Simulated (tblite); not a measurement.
## Saddle-point search, with input and output: C₈H₁₀Si

The run: saddle-point search of C₈H₁₀Si. Method and program: GFN2-xTB saddle search (eigenvector following) and harmonic vibrations, gas phase (tblite 0.8.0).

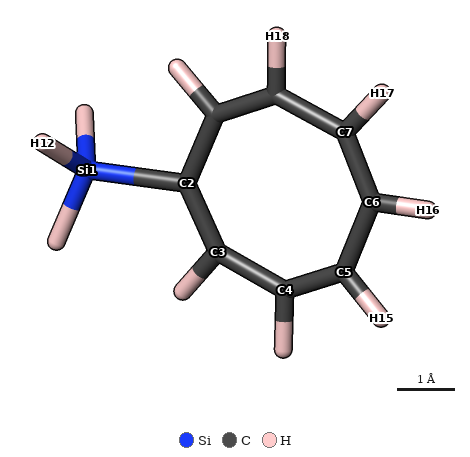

Figure 1. The structure as given in the input (stick view, seen at a tilt; atoms are numbered from 1 in the order of the input). Bond lengths as drawn: C–C 1.33 to 1.47 Å, C–H 1.09 Å, C–Si 1.90 Å and H–Si 1.46 to 1.47 Å.

## Results in brief

| quantity | value |
| --- | --- |
| outcome | converged |
| total energy | −648.3829 eV |
| point group | Cs |
| hardware | 1 CPU thread, shared host |
| wall time | 5.2 s |
| peak memory | 0.2 GiB |

## Input
```
{"job": {"xc": "GFN2-xTB", "basis": "xTB", "kind": "saddle"}, "charge": 0, "multiplicity": 1}
Si     3.033859     0.166366     0.203459
C      1.151401     0.153470    -0.027932
C      0.507484     1.326299     0.069806
C     -0.884216     1.761116     0.167853
C     -2.076482     1.157256     0.164654
C     -2.540373    -0.203078    -0.088256
C     -1.932602    -1.379166    -0.254188
C     -0.538407    -1.814978    -0.306590
C      0.651137    -1.212880    -0.248749
H      3.486628     1.510026     0.560981
H      3.708868    -0.284800    -1.016908
H      3.341031    -0.773144     1.287260
H      1.163074     2.184787     0.185432
H     -0.930736     2.828199     0.364221
H     -2.913968     1.817150     0.368055
H     -3.623734    -0.239133    -0.142880
H     -2.603627    -2.215703    -0.421781
H     -0.485003    -2.886602    -0.475003
H      1.485664    -1.895185    -0.389434
```

The first line tells a small driver script what to run in tblite; the rest is the geometry in Å.

Run as:
```bash
OMP_NUM_THREADS=1 python <driver script> task.json out
```

## The program's output
```
step      E/eV     max force
  0    -648.36518   0.0437
  1    -648.37648   0.0557
  2    -648.38157   0.1231
  3    -648.37961   0.0154
  4    -648.38211   0.0295
  5    -648.38283   0.0244
  6    -648.38286   0.0000
lowest wavenumbers (cm-1): -130.7 92.6 114.1 186.4 211.5 265.9
```

## Trajectory as extended XYZ (Å, eV, eV/Å), 7 frames, from step=0 to step=6
```
19
Properties=species:S:1:pos:R:3:forces:R:3 step=0 energy=-648.36518
Si    3.0339    0.1664    0.2035    0.0020   0.0010  -0.0030
C     1.1514    0.1535   -0.0279    0.0010  -0.0060   0.0150
C     0.5075    1.3263    0.0698   -0.0010  -0.0040   0.0250
C    -0.8842    1.7611    0.1679   -0.0150  -0.0090   0.0080
C    -2.0765    1.1573    0.1647    0.0100   0.0100  -0.0110
C    -2.5404   -0.2031   -0.0883   -0.0060   0.0060   0.0010
C    -1.9326   -1.3792   -0.2542    0.0050  -0.0020  -0.0050
C    -0.5384   -1.8150   -0.3066   -0.0030  -0.0010  -0.0070
C     0.6511   -1.2129   -0.2487    0.0060  -0.0020   0.0070
H     3.4866    1.5100    0.5610    0.0040   0.0030  -0.0140
H     3.7089   -0.2848   -1.0169   -0.0220  -0.0050  -0.0140
H     3.3410   -0.7731    1.2873    0.0280   0.0090  -0.0040
H     1.1631    2.1848    0.1854   -0.0020  -0.0070   0.0280
H    -0.9307    2.8282    0.3642    0.0000   0.0030   0.0000
H    -2.9140    1.8171    0.3681   -0.0080   0.0130  -0.0410
H    -3.6237   -0.2391   -0.1429   -0.0010  -0.0060   0.0170
H    -2.6036   -2.2157   -0.4218    0.0030   0.0030  -0.0010
H    -0.4850   -2.8866   -0.4750   -0.0030   0.0020  -0.0100
H     1.4857   -1.8952   -0.3894    0.0020  -0.0060   0.0110
19
Properties=species:S:1:pos:R:3:forces:R:3 step=1 energy=-648.37648
Si    3.0427    0.1718    0.1767    0.0050  -0.0070  -0.0020
C     1.1521    0.1443    0.0130    0.0150   0.0010   0.0090
C     0.5059    1.3141    0.1303   -0.0070  -0.0050   0.0150
C    -0.8866    1.7540    0.2065   -0.0500  -0.0240   0.0050
C    -2.0837    1.1612    0.1495    0.0300   0.0320  -0.0040
C    -2.5455   -0.1992   -0.1089    0.0020   0.0050  -0.0020
C    -1.9351   -1.3722   -0.2876    0.0160  -0.0010  -0.0010
C    -0.5411   -1.8139   -0.3118    0.0420   0.0210   0.0030
C     0.6516   -1.2229   -0.2031   -0.0290  -0.0290   0.0000
H     3.5028    1.5291    0.4736   -0.0060  -0.0210  -0.0170
H     3.6594   -0.3117   -1.0640   -0.0220   0.0050   0.0180
H     3.4124   -0.7325    1.2731    0.0050   0.0210  -0.0310
H     1.1610    2.1721    0.2504   -0.0010  -0.0020   0.0200
H    -0.9323    2.8220    0.3983   -0.0010  -0.0010   0.0020
H    -2.9252    1.8300    0.3075    0.0280  -0.0110  -0.0220
H    -3.6288   -0.2381   -0.1613   -0.0010   0.0000  -0.0030
H    -2.6052   -2.2072   -0.4659    0.0030   0.0000   0.0020
H    -0.4902   -2.8863   -0.4760    0.0000   0.0010   0.0000
H     1.4859   -1.9144   -0.3003   -0.0270   0.0140   0.0090
19
Properties=species:S:1:pos:R:3:forces:R:3 step=2 energy=-648.38157
Si    3.0472    0.1716    0.1562   -0.0080  -0.0180  -0.0120
C     1.1514    0.1408    0.0508    0.0250   0.0210   0.0050
C     0.5044    1.3069    0.1976   -0.0280  -0.0060   0.0030
C    -0.8896    1.7518    0.2310   -0.1120  -0.0510  -0.0030
C    -2.0884    1.1670    0.1174    0.0690   0.0890   0.0120
C    -2.5467   -0.1973   -0.1260   -0.0010   0.0170   0.0030
C    -1.9338   -1.3710   -0.2908    0.0040  -0.0040  -0.0010
C    -0.5399   -1.8129   -0.3069    0.0010   0.0050  -0.0030
C     0.6511   -1.2243   -0.1798   -0.0050   0.0040   0.0030
H     3.5163    1.5310    0.4241   -0.0060  -0.0080  -0.0070
H     3.6096   -0.3151   -1.1104   -0.0230   0.0110   0.0390
H     3.4695   -0.7271    1.2379   -0.0070   0.0200  -0.0300
H     1.1585    2.1616    0.3485   -0.0150  -0.0150   0.0020
H    -0.9386    2.8224    0.4071    0.0090  -0.0060  -0.0010
H    -2.9341    1.8454    0.2184    0.0960  -0.0540  -0.0140
H    -3.6297   -0.2395   -0.1798   -0.0010   0.0000   0.0000
H    -2.6027   -2.2091   -0.4580   -0.0020  -0.0030   0.0010
H    -0.4888   -2.8850   -0.4726    0.0020   0.0000   0.0000
H     1.4843   -1.9172   -0.2645    0.0020  -0.0030   0.0030
19
Properties=species:S:1:pos:R:3:forces:R:3 step=3 energy=-648.37961
Si    3.0430    0.1717    0.1684    0.0000  -0.0010  -0.0030
C     1.1515    0.1431    0.0281    0.0010   0.0010   0.0060
C     0.5050    1.3113    0.1573   -0.0020  -0.0020   0.0100
C    -0.8878    1.7529    0.2173   -0.0080  -0.0040   0.0040
C    -2.0842    1.1633    0.1371    0.0050   0.0070  -0.0040
C    -2.5450   -0.1984   -0.1157    0.0000   0.0010  -0.0020
C    -1.9338   -1.3717   -0.2900    0.0000   0.0000  -0.0010
C    -0.5401   -1.8134   -0.3111    0.0010   0.0010   0.0000
C     0.6511   -1.2233   -0.1937   -0.0010   0.0000   0.0030
H     3.5060    1.5301    0.4499    0.0010   0.0000  -0.0100
H     3.6377   -0.3169   -1.0794   -0.0090  -0.0010  -0.0030
H     3.4333   -0.7270    1.2600    0.0080   0.0040  -0.0060
H     1.1597    2.1680    0.2888   -0.0020  -0.0030   0.0140
H    -0.9345    2.8219    0.4033    0.0000  -0.0010   0.0010
H    -2.9259    1.8356    0.2728    0.0060  -0.0020  -0.0140
H    -3.6282   -0.2384   -0.1679    0.0000   0.0000  -0.0020
H    -2.6035   -2.2079   -0.4637    0.0000   0.0000   0.0010
H    -0.4889   -2.8856   -0.4764    0.0000   0.0000   0.0000
H     1.4847   -1.9152   -0.2852    0.0000   0.0000   0.0050
19
Properties=species:S:1:pos:R:3:forces:R:3 step=4 energy=-648.38211
Si    3.0450    0.1724    0.1579    0.0010  -0.0020  -0.0030
C     1.1511    0.1406    0.0491    0.0040   0.0050   0.0030
C     0.5039    1.3064    0.1952   -0.0060  -0.0010   0.0050
C    -0.8891    1.7512    0.2319   -0.0270  -0.0120   0.0000
C    -2.0858    1.1663    0.1199    0.0170   0.0210   0.0010
C    -2.5456   -0.1974   -0.1242    0.0010   0.0030   0.0000
C    -1.9337   -1.3711   -0.2930    0.0000   0.0000   0.0000
C    -0.5398   -1.8127   -0.3116    0.0030   0.0030   0.0000
C     0.6511   -1.2245   -0.1818   -0.0040   0.0000   0.0020
H     3.5125    1.5342    0.4152   -0.0020  -0.0050  -0.0060
H     3.6096   -0.3255   -1.1010   -0.0080   0.0030   0.0080
H     3.4641   -0.7168    1.2468    0.0010   0.0070  -0.0100
H     1.1580    2.1611    0.3434   -0.0060  -0.0070   0.0060
H    -0.9369    2.8216    0.4092    0.0020  -0.0020   0.0000
H    -2.9286    1.8439    0.2239    0.0240  -0.0130  -0.0090
H    -3.6288   -0.2388   -0.1750    0.0000   0.0000  -0.0010
H    -2.6032   -2.2089   -0.4597    0.0010   0.0010   0.0010
H    -0.4884   -2.8846   -0.4794    0.0000   0.0000   0.0000
H     1.4845   -1.9174   -0.2668   -0.0010   0.0000   0.0030
19
Properties=species:S:1:pos:R:3:forces:R:3 step=5 energy=-648.38283
Si    3.0456    0.1735    0.1494    0.0000  -0.0020   0.0000
C     1.1505    0.1382    0.0665    0.0030   0.0040   0.0010
C     0.5027    1.3018    0.2264   -0.0060   0.0000   0.0000
C    -0.8898    1.7495    0.2433   -0.0210  -0.0100   0.0000
C    -2.0857    1.1686    0.1057    0.0140   0.0170   0.0030
C    -2.5455   -0.1964   -0.1310    0.0000   0.0030   0.0010
C    -1.9335   -1.3707   -0.2953    0.0000   0.0000   0.0000
C    -0.5397   -1.8124   -0.3122    0.0030   0.0020   0.0000
C     0.6508   -1.2257   -0.1723   -0.0030   0.0010   0.0000
H     3.5151    1.5382    0.3869   -0.0020  -0.0050  -0.0010
H     3.5856   -0.3313   -1.1176   -0.0040   0.0030   0.0080
H     3.4891   -0.7077    1.2350   -0.0030   0.0050  -0.0070
H     1.1562    2.1543    0.3892   -0.0050  -0.0060  -0.0020
H    -0.9376    2.8211    0.4130    0.0030  -0.0020  -0.0010
H    -2.9278    1.8503    0.1835    0.0210  -0.0120  -0.0030
H    -3.6288   -0.2384   -0.1800    0.0000   0.0000   0.0000
H    -2.6032   -2.2097   -0.4560    0.0010   0.0010   0.0000
H    -0.4880   -2.8839   -0.4825    0.0000   0.0000   0.0000
H     1.4840   -1.9194   -0.2518   -0.0010   0.0010   0.0000
19
Properties=species:S:1:pos:R:3:forces:R:3 step=6 energy=-648.38286
Si    3.0451    0.1740    0.1483    0.0000   0.0000   0.0000
C     1.1503    0.1378    0.0675    0.0000   0.0000   0.0000
C     0.5024    1.3012    0.2282    0.0000   0.0000   0.0000
C    -0.8897    1.7490    0.2450    0.0000   0.0000   0.0000
C    -2.0849    1.1686    0.1049    0.0000   0.0000   0.0000
C    -2.5451   -0.1961   -0.1320    0.0000   0.0000   0.0000
C    -1.9335   -1.3707   -0.2960    0.0000   0.0000   0.0000
C    -0.5397   -1.8126   -0.3117    0.0000   0.0000   0.0000
C     0.6506   -1.2261   -0.1708    0.0000   0.0000   0.0000
H     3.5136    1.5388    0.3854    0.0000   0.0000   0.0000
H     3.5836   -0.3303   -1.1189    0.0000   0.0000   0.0000
H     3.4905   -0.7069    1.2326    0.0000   0.0000   0.0000
H     1.1558    2.1535    0.3906    0.0000   0.0000   0.0000
H    -0.9370    2.8206    0.4148    0.0000   0.0000   0.0000
H    -2.9261    1.8505    0.1809    0.0000   0.0000   0.0000
H    -3.6284   -0.2377   -0.1815    0.0000   0.0000   0.0000
H    -2.6032   -2.2094   -0.4569    0.0000   0.0000   0.0000
H    -0.4881   -2.8842   -0.4814    0.0000   0.0000   0.0000
H     1.4838   -1.9200   -0.2490    0.0000   0.0000   0.0000
```

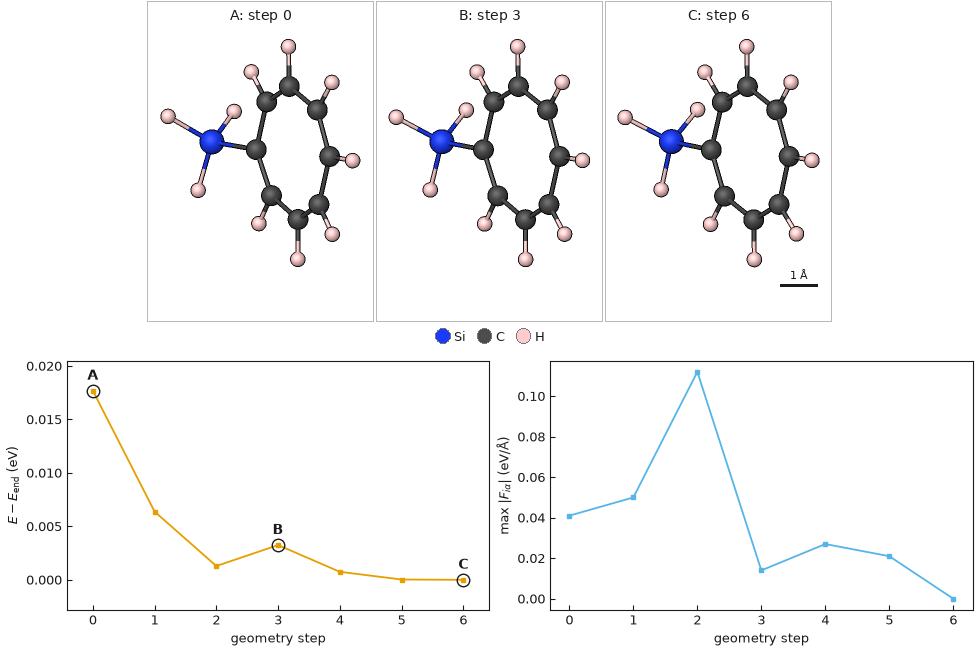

Figure 2. Frames of the saddle-point search (ball-and-stick view, seen at a tilt) above the curves, on which the letters mark them (steps are counted from 0).

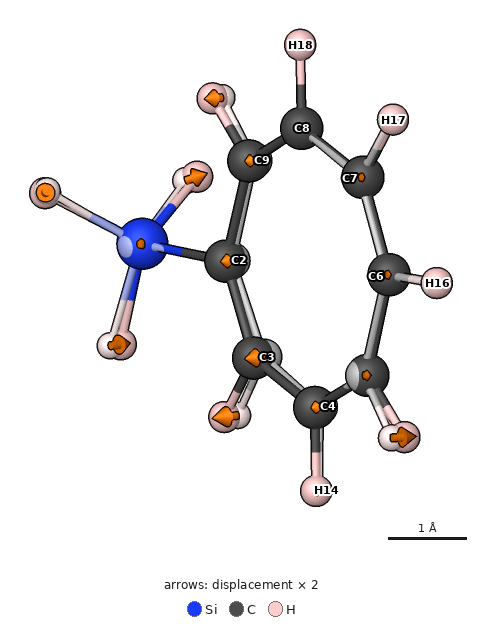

Figure 3. Start (faint) and end (solid) with the displacements as orange arrows, magnified 2 times (ball-and-stick view, seen at a tilt). The two geometries are laid on each other by the best rigid fit. The atom that moves furthest after the best rigid fit is H13 (0.21 Å). By element the largest moves are H 0.21 Å, C 0.16 Å, Si 0.06 Å. After 6 geometry steps the energy has fallen by 0.018 eV. The largest force component goes from 0.041 to under 0.0001 eV/Å. (Atoms are counted from 1 in the order of the input.)

Hardware used: one thread of Intel Xeon Platinum 8581C. The machine was shared with other jobs.
